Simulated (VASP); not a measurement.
# States at the surface and inside: Ag(110)

A slab of 9 layers with Ag(110) faces, relaxed. Computed with PBE in VASP (a plane-wave cutoff of 320 eV and 7 × 10 × 1 k-points). The curves give the density of states an atom of a layer. Energies come in steps of 0.2 eV.

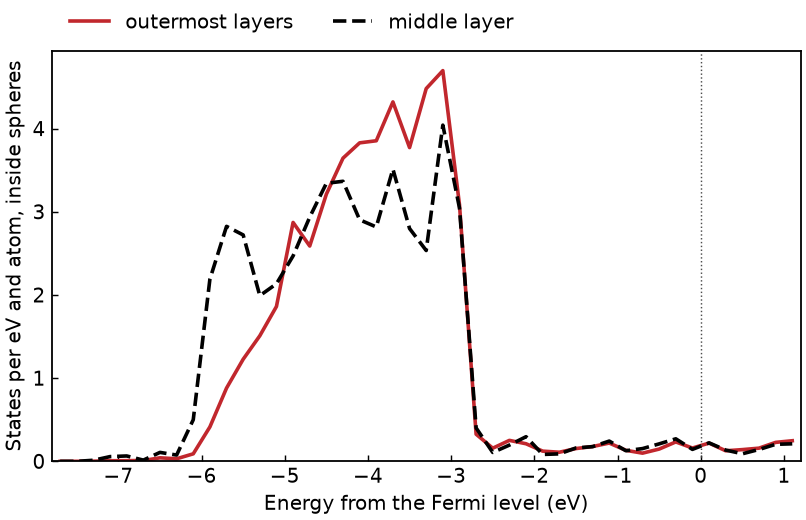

The filled d band is narrower in the outermost layers, with a standard deviation of 0.8 eV against 0.9 eV in the middle. Atoms with fewer neighbours have narrower bands, which is what this shows. The centre of the filled d band lies 0.3 eV higher in the outermost layers. Spin–orbit coupling isn't included.

Run time: 28 s on 4 MPI ranks of Intel Xeon 6975P-C (Granite Rapids), shared host (VASP, SCF, PBE, Ag, 9 atoms, k-mesh 7×10×1, cutoff 320 eV).
